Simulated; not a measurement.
Run report: CH₅F₃Si₂, molecular dynamics

The run: molecular dynamics of CH₅F₃Si₂, SMILES F[SiH2]C[SiH](F)F. Method and program: RKS r2SCAN, rpa/def2-SVP.

The geometry comes from this level: PBE0-D4/def2-TZVP.

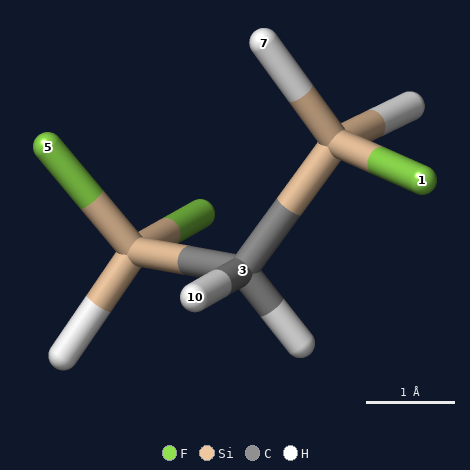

Fig. 1: The starting structure (stick view, seen at a tilt; atoms are numbered from 1 in the order of the input). Bond lengths as drawn: C–H 1.10 Å, C–Si 1.84 to 1.86 Å, F–Si 1.59 to 1.60 Å and H–Si 1.48 Å.

## The input
```yaml
crystal:
  periodic: [false, false, false]
  atoms:
    - {symbol: F, position_ang: [-0.349939, 2.047160, -2.031970]}
    - {symbol: Si, position_ang: [0.147928, 1.453487, -0.629512]}
    - {symbol: C, position_ang: [-0.367466, -0.334147, -0.539998]}
    - {symbol: Si, position_ang: [0.080158, -1.270627, 0.980221]}
    - {symbol: F, position_ang: [1.657419, -1.245243, 1.175421]}
    - {symbol: F, position_ang: [-0.557656, -0.558994, 2.250338]}
    - {symbol: H, position_ang: [1.622194, 1.585816, -0.584848]}
    - {symbol: H, position_ang: [-0.491144, 2.246907, 0.445244]}
    - {symbol: H, position_ang: [-1.457307, -0.383099, -0.653812]}
    - {symbol: H, position_ang: [0.069536, -0.860416, -1.397419]}
    - {symbol: H, position_ang: [-0.353723, -2.680853, 0.986335]}
basis:
  gaussian: {orbitals: def2-SVP}
hamiltonian: {xc: {name: r2SCAN}}
correlation: {method: rpa}
md: {timestep: 1 fs, n_steps: 30, ensemble: nvt_nose_hoover, temperature: 1500, initial_velocities: maxwell_boltzmann, seed: 53}
```

Run on 4 threads of Intel Xeon @ 2.60GHz, 23 GiB of memory available, shared host.

Launch command:
```bash
dft run in.yaml --threads 4 --pin off --events-out ev --progress --plain --max-ram 10444MiB
```

## The program's output
```
Error: forces are implemented only for Hartree–Fock and Kohn–Sham states of molecules, for MP2, coupled cluster and FCI on these and for active spaces without a correction or with SC-NEVPT2: ask for no forces
```

## What the run reported

| quantity | value |
| --- | --- |
| outcome | refused by the program |

## Diagnosis

The program refused the input: “forces are implemented only for Hartree–Fock and Kohn–Sham states of molecules, for MP2, coupled cluster and FCI on these and for active spaces without a correction or with SC-NEVPT2: ask for no forces”

Timing: the run behind this (11 atoms in its input) lasted 0.05 s of wall time on 4 threads of Intel Xeon at 2.6 GHz. The machine was shared, and the program was a development build.
